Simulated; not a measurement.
# Simulated STM of Ni(331)

Aim: Tersoff-Hamann images and vacuum spectra of Ni(331).

Method: plane-wave DFT, PBE, built-in PAW, in the first sound run; inputs show where later runs differ.

## 1. Set-up

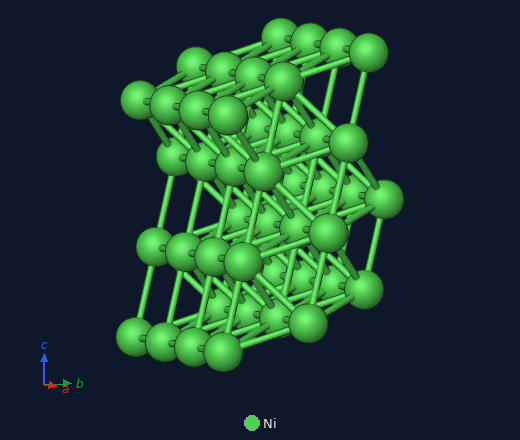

Start, viewed from the side, with the c axis up; nickel green. 4×1×1 cells are drawn.

The cell holds 11 atoms: 11 Ni. Cell: a = 2.489 Å, b = 5.566 Å, c = 25.075 Å, α = 90.0°, β = 90.0°, γ = 102.9°. Vacuum lies along c.

## 2. Relaxing the slab

The structure is relaxed first, because levels and dipoles at a surface follow the positions of the outer atoms.

input.yaml

```yaml
crystal:
  lattice:
    - [2.48901587, 0.0, 0.0]
    - [-1.24450793, 5.42468432, 0.0]
    - [0.0, 0.0, 25.0754338322]
  atoms:
    - { symbol: Ni, position: [0.05263158, 0.10526316, 0.3389771861], spin: 0.7 }
    - { symbol: Ni, position: [0.73684211, 0.47368421, 0.3711817489], spin: 0.7 }
    - { symbol: Ni, position: [0.42105263, 0.84210526, 0.4033863116], spin: 0.7 }
    - { symbol: Ni, position: [0.10526316, 0.21052632, 0.4355908744], spin: 0.7 }
    - { symbol: Ni, position: [0.78947368, 0.57894737, 0.4677954372], spin: 0.7 }
    - { symbol: Ni, position: [0.47368421, 0.94736842, 0.5], spin: 0.7 }
    - { symbol: Ni, position: [0.15789474, 0.31578947, 0.5322045628], spin: 0.7 }
    - { symbol: Ni, position: [0.84210526, 0.68421053, 0.5644091256], spin: 0.7 }
    - { symbol: Ni, position: [0.52631579, 0.05263158, 0.5966136884], spin: 0.7 }
    - { symbol: Ni, position: [0.21052632, 0.42105263, 0.6288182511], spin: 0.7 }
    - { symbol: Ni, position: [0.89473684, 0.78947368, 0.6610228139], spin: 0.7 }
magnetization:
  spin_polarized: true
kpoints:
  mp_grid: { grid: [11, 5, 1] }
hamiltonian:
  xc: pbe
scf:
  occupations: { method: fermi_dirac, width: 0.1 }
  convergence: { dr2_threshold: 1.0e-08 }
efield:
  axis: 3
  dipole_correction: true
  ramp_position: 0.97
  ramp_width: 0.06
relax:
  f_tol: 0.015
  max_steps: 90
  constraints: [{ sites: [0, 1, 2] }]
output:
  write_potential: true
  write_density: true
  volumetric_format: npy
```

Launch:

```bash
dft run input.yaml --threads 4 --pin off --max-ram 12288MiB --backend cpu --events-out ev --progress --plain --runs-dir out
```

Numbers of over 12 decimals in the logs are rounded to 6 here.

Output:

```text
Warning: crystal.symmetry: narrowed to the stabiliser of the k-point mesh — unitary ops 2 → 1; excluded 1 operation that carries a point of the 11×5×1 mesh (shift [0, 0, 0]) off the mesh (the run samples exactly the mesh kpoints.mp_grid names, as under crystal.symmetry.detect: false, and its converged state has the mesh's symmetry, not the crystal's; ε∞, the Born charges and the force constants of a linear response (`dielectric:` by the response, `phonons.method: dfpt`) are averaged over those of the crystal's operations that the state keeps within a tolerance, where `mesh_tensors`, `unaveraged_element` or `gamma_mean_max_change_ev_ang2` stands beside them; [rest of the remark cut]
Engine: dft, aarch64-unknown-linux-gnu
Pseudopotentials: kind: paw
Pseudopotential: Ni, paw, valence charge 18, recommended cutoff 420 eV (normal), Ni.paw
Functional definition: PBE
  parameter kappa = 0.804
  parameter beta = 0.066725
  exchange = pbe_x(kappa = kappa, mu = beta*pi^2/3)
  correlation = pbe_c(beta = beta)
Crystal: 11 atoms, lattice volume = 338.572 Å³
Basis set: ecut = 420 eV, 6581 PW (Γ), exchange–correlation on 36×80×360 points (8 copies of the dense FFT grid, shifted against one another)
Bands: 124, of which v1, the nominal top of the filled ones, is band 99 counted from 1 (98 counted from 0)
Symmetry: 1 space group operations
k-points: 28 of 55 (time reversal used)
Non-local potential: Ni, projectors of the file, l = 0: 3, l = 1: 2, l = 2: 3, l = 3: 1
PAW form: soft (Blöchl's): semilocal exchange-correlation on the pseudo side does not see the compensation charge
PAW one-centre angular grid: Ni, 590 points (default); XC on 64 Gauss nodes
Initial density: superposition of atomic densities (neutral atoms: chi_scale 0, normalization atom)
Starting moments: Σ|m| = 7.7 μB on 11 of 11 sites
Initial wavefunctions: pseudopotential atomic-orbital guess
Functional: x = pbe(κ = 0.804, μ = 0.219515), c = pbe(β = 0.066725)
SCF iter   1: F=—  HF=-64223.027750 eV  |F-HF|=—  |Δ(HF+E_count)|=         —  Δρ=2.84e-2 (↑1.44e-2 ↓2.84e-2)  dr2=1.07e1  dr2_m=7.55e-1  M=8.223 μB ∫|m|=8.625 μB  β_m=1.00  ethr=3.10e-3  p=0.000 e·Å  D=2.08e-13 V/Å  ΔV_dip=-0.00 eV  dr2_dipole=5.95e-8  V_vac-E_F(+/−)=7.19/7.19 eV  ⟨swp⟩=9.1  Hψ=33298  notcnv=0  defer=417
Mixer restart at iter 1: flushing history
efield: sawtooth ramp at fractional position 0.9700 (set: `efield.ramp_position`, or a place that a band, a saddle search or an elastic batch's reference lends), width 0.0600; the density the first Hamiltonian is built on has a dipole p = 0.000 e·Å; the dipole correction subtracts the counter field D = 2.08e-13 V/Å, which shifts the + side's vacuum level by -0.00 eV against the − side's; the planar-averaged density in the ramp window peaks in size at 5.0e-6 e/Å³
preconditioner: auto → LDOS  [metal: Δε(μ)=0.007 eV  Ē_g=7.166 eV  σ=0.100 eV  W_gap=0.02  n_scr=66 (ndim 8)  ℏωp=21.2 eV  f_vac=0.582  D(μ)=22.71/eV (n_scr^D=256)]
spin=Collinear: LDOS preconditioning applied to the charge; magnetization (m = ρ↑ − ρ↓) channel mixes plain (no charge-response kernel on spin).
SCF iter   2: F=—  HF=-64224.305898 eV  |F-HF|=—  |Δ(HF+E_count)|=    1.28e0  Δρ=1.51e-2 (↑1.51e-2 ↓1.24e-2)  dr2=2.36e0  dr2_m=1.48e-2  M=8.083 μB ∫|m|=8.854 μB  β_m=0.32  ethr=3.10e-3  p=-0.000 e·Å  D=-3.78e-5 V/Å  ΔV_dip=0.00 eV  dr2_dipole=8.60e-6  V_vac-E_F(+/−)=6.11/6.11 eV  ⟨swp⟩=2.2  Hψ=11616  notcnv=0  defer=548
density mixer auto → msr1: a metal under ldos (density of states about μ 3.87 of a free-electron gas's, 66 screened modes)
SCF iter   3: F=—  HF=-64228.180427 eV  |F-HF|=—  |Δ(HF+E_count)|=    3.87e0  Δρ=6.35e-3 (↑6.35e-3 ↓5.63e-3)  dr2=5.09e-1  dr2_m=9.75e-3  M=8.076 μB ∫|m|=8.884 μB  β_m=0.46  ethr=1.19e-3  p=-0.000 e·Å  D=-5.33e-5 V/Å  ΔV_dip=0.00 eV  dr2_dipole=2.43e-7  V_vac-E_F(+/−)=5.61/5.61 eV  ⟨swp⟩=2.7  Hψ=11365  notcnv=0  defer=543
SCF iter   4: F=—  HF=-64232.166914 eV  |F-HF|=—  |Δ(HF+E_count)|=    3.99e0  Δρ=7.04e-3 (↑5.41e-3 ↓7.04e-3)  dr2=3.30e-1  dr2_m=6.41e-3  M=7.870 μB ∫|m|=8.847 μB  β_m=0.73  ethr=2.57e-4  p=-0.000 e·Å  D=-7.82e-5 V/Å  ΔV_dip=0.00 eV  dr2_dipole=1.09e-5  V_vac-E_F(+/−)=4.98/4.98 eV  ⟨swp⟩=2.4  Hψ=11113  notcnv=0  defer=554
SCF iter   5: F=—  HF=-64233.371858 eV  |F-HF|=—  |Δ(HF+E_count)|=    1.20e0  Δρ=4.00e-3 (↑2.29e-3 ↓4.00e-3)  dr2=9.02e-2  dr2_m=5.36e-3  M=7.594 μB ∫|m|=8.654 μB  β_m=0.72  ethr=1.67e-4  p=0.000 e·Å  D=1.27e-4 V/Å  ΔV_dip=-0.00 eV  dr2_dipole=4.71e-5  V_vac-E_F(+/−)=4.72/4.73 eV  ⟨swp⟩=2.5  Hψ=13314  notcnv=0  defer=557
SCF iter   6: F=—  HF=-64233.375465 eV  |F-HF|=—  |Δ(HF+E_count)|=         —  Δρ=3.70e-3 (↑9.85e-4 ↓3.70e-3)  dr2=3.84e-2  dr2_m=1.39e-2  M=7.405 μB ∫|m|=8.449 μB  β_m=0.72  ethr=4.56e-5  p=-0.000 e·Å  D=-1.23e-4 V/Å  ΔV_dip=0.00 eV  dr2_dipole=3.85e-5  V_vac-E_F(+/−)=4.73/4.73 eV  ⟨swp⟩=2.1  Hψ=11421  notcnv=0  defer=585
SCF iter   7: F=—  HF=-64233.372999 eV  |F-HF|=—  |Δ(HF+E_count)|=   2.47e-3  Δρ=1.59e-3 (↑1.14e-3 ↓1.59e-3)  dr2=1.39e-2  dr2_m=1.06e-3  M=7.412 μB ∫|m|=8.452 μB  β_m=0.71  ethr=1.94e-5  p=0.000 e·Å  D=1.75e-4 V/Å  ΔV_dip=-0.00 eV  dr2_dipole=7.40e-5  V_vac-E_F(+/−)=4.65/4.66 eV  ⟨swp⟩=2.0  Hψ=9778  notcnv=0  defer=581
SCF iter   8: F=—  HF=-64233.371571 eV  |F-HF|=—  |Δ(HF+E_count)|=   1.43e-3  Δρ=1.25e-3 (↑9.81e-4 ↓1.25e-3)  dr2=1.12e-2  dr2_m=1.36e-4  M=7.411 μB ∫|m|=8.442 μB  β_m=0.55  ethr=7.04e-6  p=-0.001 e·Å  D=-2.86e-4 V/Å  ΔV_dip=0.01 eV  dr2_dipole=2.88e-4  V_vac-E_F(+/−)=4.66/4.66 eV  ⟨swp⟩=2.2  Hψ=11459  notcnv=0  defer=582
SCF iter   9: F=—  HF=-64233.370618 eV  |F-HF|=—  |Δ(HF+E_count)|=   9.53e-4  Δρ=2.09e-4 (↑1.34e-4 ↓2.09e-4)  dr2=2.10e-4  dr2_m=4.32e-5  M=7.406 μB ∫|m|=8.439 μB  β_m=0.66  ethr=5.67e-6  p=0.000 e·Å  D=2.94e-5 V/Å  ΔV_dip=-0.00 eV  dr2_dipole=5.88e-7  V_vac-E_F(+/−)=4.65/4.65 eV  ⟨swp⟩=2.0  Hψ=9934  notcnv=0  defer=584
SCF iter  10: F=—  HF=-64233.370810 eV  |F-HF|=—  |Δ(HF+E_count)|=   1.92e-4  Δρ=1.64e-4 (↑1.34e-4 ↓1.64e-4)  dr2=1.73e-4  dr2_m=5.63e-6  M=7.400 μB ∫|m|=8.436 μB  β_m=0.56  ethr=1.06e-7  p=-0.000 e·Å  D=-4.20e-5 V/Å  ΔV_dip=0.00 eV  dr2_dipole=1.21e-7  V_vac-E_F(+/−)=4.63/4.63 eV  ⟨swp⟩=2.9  Hψ=14451  notcnv=0  defer=584
SCF iter  11: F=—  HF=-64233.370788 eV  |F-HF|=—  |Δ(HF+E_count)|=   2.13e-5  Δρ=6.45e-5 (↑6.24e-5 ↓6.45e-5)  dr2=3.74e-5  dr2_m=5.17e-6  M=7.400 μB ∫|m|=8.436 μB  β_m=0.56  ethr=8.74e-8  p=0.000 e·Å  D=1.65e-5 V/Å  ΔV_dip=-0.00 eV  dr2_dipole=5.16e-6  V_vac-E_F(+/−)=4.63/4.63 eV  ⟨swp⟩=2.1  Hψ=10493  notcnv=0  defer=584
[...]
SCF iter   4: F=—  HF=-64233.425177 eV  |F-HF|=—  |Δ(HF+E_count)|=   1.36e-5  Δρ=5.36e-5 (↑5.36e-5 ↓4.85e-5)  dr2=1.90e-5  dr2_m=3.96e-6  M=7.384 μB ∫|m|=8.411 μB  β_m=0.47  ethr=1.48e-8  p=-0.003 e·Å  D=-1.69e-3 V/Å  ΔV_dip=0.04 eV  dr2_dipole=4.16e-6  V_vac-E_F(+/−)=4.66/4.61 eV  ⟨swp⟩=2.0  Hψ=11629  notcnv=0  defer=601
SCF iter   5: F=—  HF=-64233.425182 eV  |F-HF|=—  |Δ(HF+E_count)|=   5.83e-6  Δρ=2.20e-5 (↑2.03e-5 ↓2.20e-5)  dr2=1.09e-6  dr2_m=9.61e-7  M=7.384 μB ∫|m|=8.411 μB  β_m=0.56  ethr=9.62e-9  p=-0.003 e·Å  D=-1.64e-3 V/Å  ΔV_dip=0.04 eV  dr2_dipole=5.20e-13  V_vac-E_F(+/−)=4.66/4.61 eV  ⟨swp⟩=2.0  Hψ=10373  notcnv=0  defer=601
SCF iter   6: F=—  HF=-64233.425184 eV  |F-HF|=—  |Δ(HF+E_count)|=   1.64e-6  Δρ=1.52e-5 (↑1.14e-5 ↓1.52e-5)  dr2=1.15e-6  dr2_m=3.03e-7  M=7.384 μB ∫|m|=8.412 μB  β_m=0.57  ethr=5.51e-10  p=-0.003 e·Å  D=-1.62e-3 V/Å  ΔV_dip=0.04 eV  dr2_dipole=1.56e-8  V_vac-E_F(+/−)=4.65/4.61 eV  ⟨swp⟩=3.1  Hψ=14855  notcnv=0  defer=601
SCF iter   7: F=—  HF=-64233.425184 eV  |F-HF|=—  |Δ(HF+E_count)|=   2.21e-7  Δρ=5.64e-6 (↑5.17e-6 ↓5.64e-6)  dr2=1.77e-7  dr2_m=7.27e-8  M=7.385 μB ∫|m|=8.412 μB  β_m=0.69  ethr=5.51e-10  p=-0.003 e·Å  D=-1.62e-3 V/Å  ΔV_dip=0.04 eV  dr2_dipole=5.98e-8  V_vac-E_F(+/−)=4.65/4.61 eV  ⟨swp⟩=2.1  Hψ=10445  notcnv=0  defer=601
SCF iter   8: F=—  HF=-64233.425184 eV  |F-HF|=—  |Δ(HF+E_count)|=   2.07e-7  Δρ=4.75e-6 (↑4.75e-6 ↓3.52e-6)  dr2=1.49e-7  dr2_m=9.00e-9  M=7.385 μB ∫|m|=8.412 μB  β_m=0.59  ethr=8.94e-11  p=-0.003 e·Å  D=-1.61e-3 V/Å  ΔV_dip=0.04 eV  dr2_dipole=2.09e-10  V_vac-E_F(+/−)=4.65/4.61 eV  ⟨swp⟩=2.0  Hψ=12187  notcnv=0  defer=601
SCF iter   9: F=—  HF=-64233.425184 eV  |F-HF|=—  |Δ(HF+E_count)|=   1.02e-8  Δρ=1.72e-6 (↑7.60e-7 ↓1.72e-6)  dr2=1.78e-8  dr2_m=3.75e-9  M=7.385 μB ∫|m|=8.412 μB  β_m=0.71  ethr=7.53e-11  p=-0.003 e·Å  D=-1.61e-3 V/Å  ΔV_dip=0.04 eV  dr2_dipole=5.36e-9  V_vac-E_F(+/−)=4.65/4.61 eV  ⟨swp⟩=2.0  Hψ=10951  notcnv=0  defer=601
SCF iter  10: F=—  HF=-64233.425184 eV  |F-HF|=—  |Δ(HF+E_count)|=   1.71e-8  Δρ=1.12e-6 (↑8.88e-7 ↓1.12e-6)  dr2=7.44e-9  dr2_m=5.48e-10  M=7.385 μB ∫|m|=8.412 μB  β_m=0.60  ethr=8.99e-12  p=-0.003 e·Å  D=-1.61e-3 V/Å  ΔV_dip=0.04 eV  dr2_dipole=2.29e-10  V_vac-E_F(+/−)=4.65/4.61 eV  ⟨swp⟩=2.9  Hψ=14356  notcnv=0  defer=601
SCF iter  11: F=—  HF=-64233.425184 eV  |F-HF|=—  |Δ(HF+E_count)|=   1.19e-9  Δρ=1.29e-6 (↑3.02e-7 ↓1.29e-6)  dr2=1.92e-8  dr2_m=1.02e-9  M=7.385 μB ∫|m|=8.412 μB  β_m=0.53  ethr=3.76e-12  p=-0.003 e·Å  D=-1.61e-3 V/Å  ΔV_dip=0.04 eV  dr2_dipole=6.34e-9  V_vac-E_F(+/−)=4.65/4.61 eV  ⟨swp⟩=2.0  Hψ=10741  notcnv=0  defer=601
SCF iter  12: F=-64233.425184 eV  HF=-64233.425184 eV  |F-HF|=1.11e-8  |Δ(HF+E_count)|=  2.11e-10  Δρ=1.03e-6 (↑1.43e-7 ↓1.03e-6)  dr2=9.83e-9  dr2_m=7.03e-10  M=7.385 μB ∫|m|=8.412 μB  ethr=3.76e-12  p=-0.003 e·Å  D=-1.61e-3 V/Å  ΔV_dip=0.04 eV  dr2_dipole=2.91e-9  V_vac-E_F(+/−)=4.65/4.61 eV  ⟨swp⟩=7.0  Hψ=39517  notcnv=0
SCF 4 converged in 12 iterations: F = -64233.425184 eV  dr2 = 9.83e-9
relax step   4: F+E_penalty+E_count = -64233.42518449 eV  Δ(F+E_penalty+E_count) = -3.340e-4 eV  max|allowed force component| = 7.024e-3 eV/Å  Δτ_max = 0.0080 Å  (12 SCF iters, accepted)
NSCF: frozen V_eff on 28 k-points
the band table was solved once a step of the walk had ended and its energy, with any forces and stress, was formed, with the checks that follow a solve (36728 applications of the Hamiltonian). They found nothing against the state; the energy, forces and stress were not computed again (output.eigenvalues in the input reference)
WARN: The output density's exchange-correlation potential varies sharply where the density is thin. Do not read a vacuum level from v_tot or v_xc, or from such a field of the output density. On a cell that repeats whose density bears no net charge and no dipole along the vacuum's axis use v_es (v_loc + v_h of the components); under efield.dipole_correction with no amplitude use v_es + v_field, which holds any externa [...]
SCF converged after 12 iterations
Magnetization: 7.3849 μB (102.6924 up, 95.3076 down)
Absolute magnetization: 8.4205 μB (∫|ρ↑−ρ↓|, with the PAW one-centre terms)
Spin contamination: 0.1003 ħ² per cell (⟨S²⟩ above its minimum at these occupations)
Per-site moments (μB) at R_I (Å): [(0.777349, 1.014321), (0.747108, 1.014503), (0.677335, 1.020392), (0.707027, 1.014321), (0.654660, 1.019491), (0.677413, 1.018899), (0.658409, 1.018899), (0.707129, 0.982140), (0.671051, 1.001923), (0.743723, 1.006499), (0.769853, 0.982140)]
Free energy (F): -64233.425184 eV
Harris-Foulkes:  -64233.425184 eV  (|F-HF|=1.11e-8)
Internal energy: -64232.787580 eV  (E = F + TS)
E sigma→0 (E₀):  -64233.106382 eV
Entropy (-TS):   -0.637604 eV (-57.964 meV/atom)
Fermi energy:    3.474320 eV
Dipole field:    D = -0.001557 V/Å  (p = -0.002913 e·Å, saw-weighted, corrected)
Work function:   Φ+ = 4.6533 eV   Φ− = 4.6143 eV
Levels:          The Fermi level and band energies are counted from a zero that moves with the ramp; work functions are not
--- Per-component energies (eV) ---
  E_band       = -6009.963035
  E_kinetic    = 3097.653470
  E_local      = -500218.327788  (includes V_loc(G=0)·N_el)
  E_nonlocal   = 7007.964251
  E_hartree    = 245547.613318
  E_xc         = -924.651478
  E_vxc        = -1191.570399  (∫ρ·V_xc dr)
  E_paw        = -17939.851715  (= ΣΔE_a)
  E_vpaw       = -5800.912031  (= ΣTr[D̂ρ^β])
  E_aug_tail   = 0.005842  (compensation charges beyond the density's cutoff)
  E_efield     = 0.000002  (sawtooth field / dipole correction)
  E_vefield    = -0.006531  (∫n·V_field dr)
  E_ewald      = 199196.806519
  E_smearing   = -0.637604  (= −TS)
  E_closure    = 0.000000  (closes the sum)
  Σ components = -64233.425184   (vs F -64233.425184, Δ=0.00e0)
--- Forces (eV/Å), atoms counted from 1 ---
  atom   1  Ni    -0.00017157     0.09679788     0.59635816
  atom   2  Ni    -0.00053312    -0.01142839    -0.13703164
  atom   3  Ni     0.00051056    -0.08703494    -0.46052754
  atom   4  Ni     0.00003771     0.00012050    -0.00154015
  atom   5  Ni     0.00005024     0.00004852     0.00148716
  atom   6  Ni     0.00003580     0.00229937     0.00300018
  atom   7  Ni    -0.00005981    -0.00582634    -0.00157794
  atom   8  Ni    -0.00010072     0.00129714    -0.00458444
  atom   9  Ni     0.00006308    -0.00153270     0.00640958
  atom  10  Ni     0.00008288     0.00702450    -0.00485615
  atom  11  Ni     0.00008504    -0.00177181     0.00282040
  max |Σ_I F_I| component: 4.24e-5 eV/Å
--- Band table (eV; the first three rows and the last of 56) ---
  k-point 0 ↑: bands = [... 95 lower, 2.6957, 2.7621, 2.7748, 2.8508, 2.8573, 2.8803, 2.9075, 2.9476, ... 21 higher]
  k-point 1 ↑: bands = [... 95 lower, 2.6213, 2.6463, 2.6842, 2.7801, 2.8016, 2.8488, 2.8854, 2.9201, ... 21 higher]
  k-point 2 ↑: bands = [... 95 lower, 2.6449, 2.6477, 2.7174, 2.7400, 2.7744, 2.8138, 2.8403, 2.8593, ... 21 higher]
  k-point 27 ↓: bands = [... 95 lower, 3.7166, 3.7320, 3.8088, 3.8374, 4.4880, 4.6482, 5.0438, 5.2672, ... 21 higher]
--- Relaxed structure (4 steps of the walk, 4 accepted, 0 SCFs on fresh bases) ---
  F+E_penalty+E_count = -64233.42518449 eV   max|allowed force component| = 7.024e-3 eV/Å
  atoms:
    - { symbol: Ni, position: [0.052632, 0.105263, 0.338977] }
    - { symbol: Ni, position: [0.736842105, 0.473684, 0.371182] }
    - { symbol: Ni, position: [0.42105263, 0.842105, 0.403386] }
    - { symbol: Ni, position: [0.106632, 0.212909, 0.434234] }
    - { symbol: Ni, position: [0.791614, 0.582676, 0.467584] }
    - { symbol: Ni, position: [0.475581, 0.950666, 0.499573] }
    - { symbol: Ni, position: [0.158127, 0.315860, 0.531179] }
    - { symbol: Ni, position: [0.843586, 0.686566, 0.563550] }
    - { symbol: Ni, position: [0.531036, 0.061156, 0.597370] }
    - { symbol: Ni, position: [0.212421, 0.423755, 0.627736] }
    - { symbol: Ni, position: [0.894542, 0.788043, 0.655929] }
```

Run time: 9.8 min. Hardware: 4 threads of Arm Neoverse V1, shared host; peak memory 2.2 GiB; 39 min of CPU time.

Relaxation path:

```
step  energy less that of the first step (eV)  largest force component (eV/Å)
   1                                   0.0000                          0.6660
   2                                  -0.0327                          0.4113
   3                                  -0.0541                          0.0545
   4                                  -0.0544                          0.0070
```

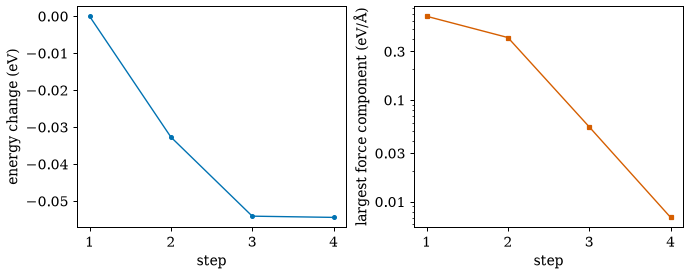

Energy and largest force along the relaxation.

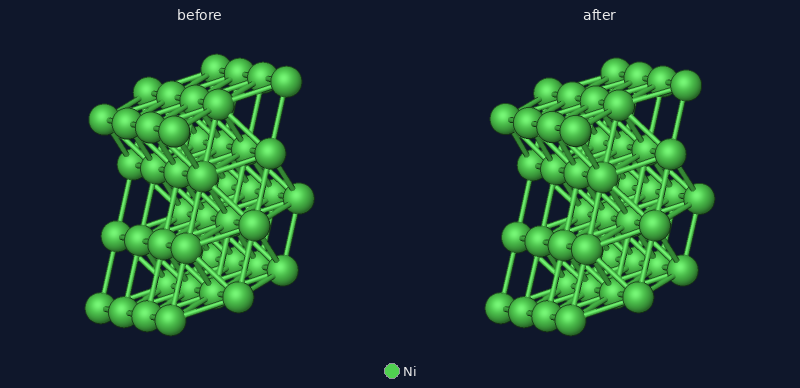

Before and after, at one scale.

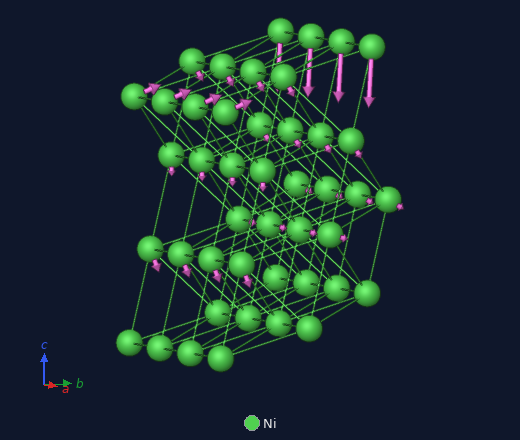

Displacements in the relaxation, exaggerated; the longest in the cell stands for 0.13 Å. 4×1×1 cells are drawn.

The atoms that moved most (Å):

```
atom     dx      dy      dz  length
Ni11  0.001  -0.008  -0.128   0.128
 Ni9  0.001   0.046   0.019   0.050
 Ni4  0.000   0.013  -0.034   0.036
Ni10  0.001   0.015  -0.027   0.031
 Ni7  0.000   0.000  -0.026   0.026
 Ni8  0.001   0.013  -0.022   0.025
 Ni5  0.001   0.020  -0.005   0.021
 Ni6  0.001   0.018  -0.011   0.021
```

This step gave:

| Item | Value |
| --- | --- |
| energy at zero smearing | -64233.1064 eV |
| total moment | 7.385 μB |
| work function, upper face | 4.653 eV |
| work function, lower face | 4.614 eV |
| dipole along the normal | -0.002913 e·Å |
| step between the vacuum levels | 0.03904 eV |

Site moment by atom:

```
atom  site moment (μB)
 Ni1             0.777
 Ni2             0.747
 Ni3             0.677
 Ni4             0.707
 Ni5             0.655
 Ni6             0.677
 Ni7             0.658
 Ni8             0.707
 Ni9             0.671
Ni10             0.744
Ni11             0.770
```

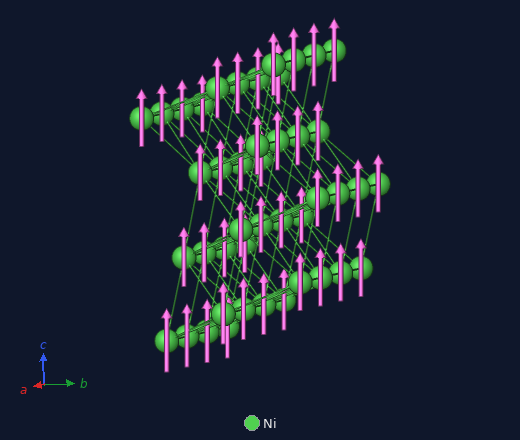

Site moment as arrows, the longest 0.777 μB. Up and down stand for the sign. Arrows give size and sign along the axis of quantisation, drawn up and down the page. 4×1×1 cells are drawn.

The relaxation took 4 steps and lowered the energy by 0.054 eV; the largest force on the free atoms ends at 0.0070 eV/Å.

The work function of the upper face is 4.65 eV.

(Continued in part 2 of 3.)

[Logs are printed without paths, hosts, clocks, repeated set-up lines and the standing remarks that a program may print on its own settings, such as how far it seeks lower states.]

[Hosts, paths, dates, database ids (printed as entryN), source tags and the programs' standing remarks are cut or masked in the printed files.]
